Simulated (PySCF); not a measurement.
**[CF3]− (SMILES F[C-](F)F) at CCSD(T)/STO-3G**

What is the energy change on altering one bond length of [CF3]− at CCSD(T)/STO-3G? Input form: a Python script.

Program for the calculation: PySCF 2.14.0.

19 further runs of the same task are left out: 7 that didn't finish, 12 set aside as unsound or not needed.

### Step 1. The molecule

[CF3]− has 4 atoms, charge -1, and is taken as a singlet. SMILES: `F[C-](F)F`. The shape is that of a PBE0-D4/def2-TZVPD optimisation.

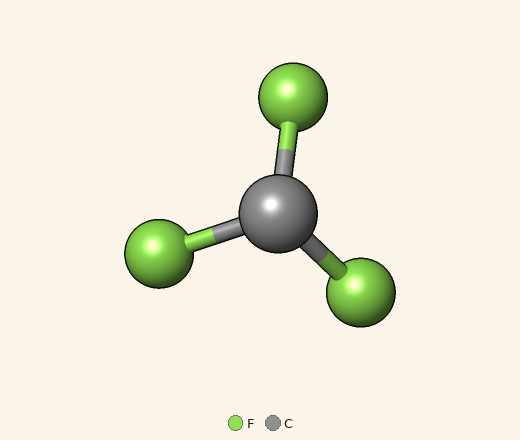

The structure, seen from a chosen angle (fluorine green, carbon grey).

### Step 2. A single-point energy at CCSD(T)/STO-3G

mol.xyz

```xyz
4
CF3
F     -1.222100     0.038800     0.331900
C     -0.066700    -0.100500    -0.481500
F      0.670200    -1.034400     0.293700
F      0.618700     1.096100    -0.144200
```

job.py

```python
from pyscf import gto, scf, cc

mol = gto.M(
    atom='mol.xyz',
    charge=-1,
    basis='sto-3g',
    max_memory=1860,
    verbose=3,
)

myscf = scf.RHF(mol)
myscf.conv_tol = 1e-10
myscf.kernel()
if not myscf.converged:
    myscf = myscf.newton().run(myscf.mo_coeff, myscf.mo_occ)

mycc = cc.CCSD(myscf, frozen=4)
mycc.kernel()
e_t = mycc.ccsd_t()
e_tot = mycc.e_tot + e_t
print('Final energy', e_tot)
```

Started as:

```
$ OMP_NUM_THREADS=1 python job.py
```

Log:

```text
converged SCF energy = -331.316349577863
E(CCSD) = -331.4134373071477  E_corr = -0.09708772928419017
CCSD(T) correction = -0.00290912362332218
Final energy -331.416346430771
```

Run time: 0.66 s. Hardware: 1 thread of Intel Xeon Platinum 8488C (Sapphire Rapids), shared host; peak memory 0.1 GiB.

### Step 3. The distorted shape at the same level

input.py

```python
from pyscf import gto, scf, cc

mol = gto.M(
    atom='''
F     -2.608605     0.205963     1.307998
C     -0.066700    -0.100500    -0.481500
F      0.670200    -1.034400     0.293700
F      0.618700     1.096100    -0.144200
''',
    verbose=3,
    spin=0,
    charge=-1,
    basis='sto-3g',
    max_memory=1860,
)

myscf = scf.RHF(mol)
myscf.conv_tol = 1e-10
myscf.kernel()
if not myscf.converged:
    myscf = myscf.newton().run(myscf.mo_coeff, myscf.mo_occ)

mycc = cc.CCSD(myscf, frozen=4)
mycc.kernel()
e_t = mycc.ccsd_t()
e_final = mycc.e_tot + e_t
print('E(%s) = %.9f' % ('CCSD(T)', e_final))
```

Started as:

```
$ OMP_NUM_THREADS=1 python input.py
```

Log:

```text
converged SCF energy = -331.041225360173
E(CCSD) = -331.2553773019454  E_corr = -0.2141519417727658
CCSD(T) correction = -0.0453681713066246
E(CCSD(T)) = -331.300745473
```

Run time: 1.6 s. Hardware: 1 thread of Intel Xeon Platinum 8488C (Sapphire Rapids), shared host; peak memory 0.1 GiB.

### Step 4. What came out

At CCSD(T)/STO-3G, 4 core orbitals frozen:

| quantity | value |
| --- | --- |
| first shape: total energy | -331.41635 Eh |
| first shape: HOMO energy (Hartree–Fock orbitals) | 2.70 eV |
| first shape: LUMO energy (Hartree–Fock orbitals) | 25.45 eV |
| first shape: HOMO–LUMO gap (to an unbound level, set by the basis) | 22.74 eV |
| first shape: correlation energy (4 core orbitals frozen) | -100.0 mEh |
| first shape: (T) correction | -2.91 mEh |
| first shape: T1 diagnostic | 0.008 |
| distorted shape: total energy | -331.30075 Eh |
| distorted shape: HOMO energy (Hartree–Fock orbitals) | 6.17 eV |
| distorted shape: LUMO energy (Hartree–Fock orbitals) | 11.70 eV |
| distorted shape: HOMO–LUMO gap (to an unbound level, set by the basis) | 5.53 eV |
| distorted shape: correlation energy (4 core orbitals frozen) | -259.5 mEh |
| distorted shape: (T) correction | -45.37 mEh |
| distorted shape: T1 diagnostic | 0.142 |
| energy change with the F1–C2 bond stretched from 1.420 to 3.124 Å | 3.146 eV |

In words: With the F1–C2 bond stretched from 1.420 to 3.124 Å the energy rises by 3.15 eV (73 kcal/mol). The first shape isn't relaxed at this level, so the change isn't measured from a minimum. The minimal basis adds a large error of its own. Mulliken charges (first shape) of the mean-field density run from -0.33 on F3 to -0.02 on C2; they depend strongly on the basis. The triples (first shape) make up 2.9 % of the correlation energy. The HOMO (first shape) lies at positive energy, 2.70 eV: the electron is unbound at this level or held by a compact basis; values depend on the basis. The T1 diagnostic (distorted shape) of 0.142 is above the customary mark for such species, so a single reference may not serve. Mulliken charges (distorted shape) of the mean-field density run from -0.69 on F1 to +0.12 on C2; they depend strongly on the basis.
